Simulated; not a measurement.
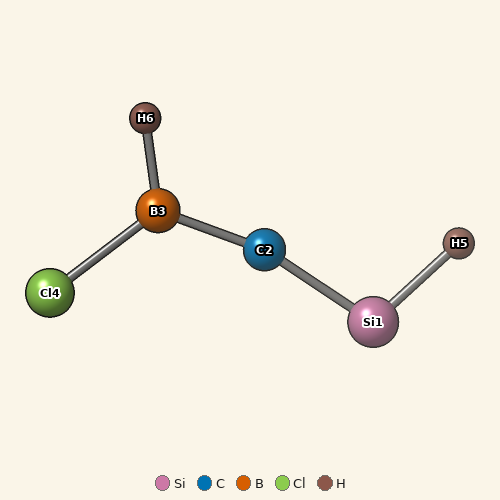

The system is CH₂BClSi (SMILES [SiH]#CBCl) with the probe Li+; the picture shows it without the atoms that are moved over the map. The probe is moved over a plane parallel to the molecule's main plane, 1.70 Å above it. Coordinates scanned: (1) x of the probe's Li atom; (2) y of the probe's Li atom. Nothing is relaxed (molecule and probe rigid). The scan uses a 17 × 11 grid. At 14 points there is no value (left out of the scan, as a rule where atoms come close). Points are written as (first, second). Energies are in kcal/mol, from the lowest grid point. Energies and slopes of some neighbouring points disagree (a jump in structure or state, or too coarse a mesh). The calculation used RKS PBE0-D4/def2-SVP.

Range: x of the probe's Li atom from −4.64 to 4.64 Å; y of the probe's Li atom from −2.90 to 2.90 Å.

Question: What will the energy surface look like?

Answer: The lowest grid point is at (−0.58 Å, −1.16 Å) [nearest 1 Cl at 2.31 Å]. The highest grid point, (2.90 Å, −1.16 Å) [nearest 1 Si at 1.99 Å], lies 40.4 kcal/mol above the lowest.

| y of the probe's Li atom ↓, x of the probe's Li atom → | −4.06 | −2.90 | −1.74 | −0.58 | 0.58 | 1.74 | 2.90 | 4.06 |
| --- | --- | --- | --- | --- | --- | --- | --- | --- |
| 2.90 | 19.9 | 15.8 | 11.7 | 11.2 | 11.8 | 15.7 | 20.3 | 24.3 |
| 2.32 | 17.3 | 11.9 | 9.5 | 8.4 | 7.8 | 11.0 | 17.3 | 22.4 |
| 1.74 | 14.0 | 7.7 | 7.8 | 10.1 | 4.9 | 10.0 | 17.9 | 21.1 |
| 1.16 | 10.1 | 4.1 | 8.9 | 18.9 | 10.8 | 14.5 | 21.7 | 22.2 |
| 0.58 | 6.8 | 2.6 | 14.5 | 25.1 | 23.8 | 32.3 | 33.0 | 22.9 |
| 0.00 | 5.1 | 7.4 | – | 16.4 | 25.3 | – | – | 23.5 |
| −0.58 | 5.2 | 11.8 | – | 4.5 | 15.4 | – | – | 23.1 |
| −1.16 | 7.0 | 7.4 | – | 0.0 | 8.6 | – | 40.4 | 21.1 |
| −1.74 | 9.9 | 3.7 | 4.4 | 1.3 | 7.1 | 20.9 | 21.9 | 19.0 |
| −2.32 | 13.4 | 6.5 | 3.4 | 4.8 | 7.9 | 12.1 | 14.7 | 18.1 |
| −2.90 | 16.9 | 11.1 | 8.2 | 9.7 | 11.3 | 12.0 | 14.4 | 19.8 |

The table holds every second grid line.

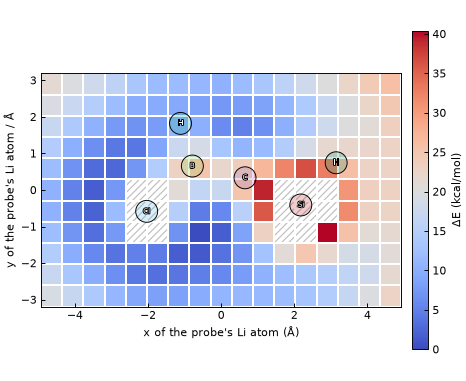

Drawn: one coloured cell a grid point, labelled circles for the molecule's atoms, projected on the plane, hatched blanks where no value was computed.

The whole map (173 points run) took 11 min on 1 thread of Arm Neoverse V1, with other jobs on the host.
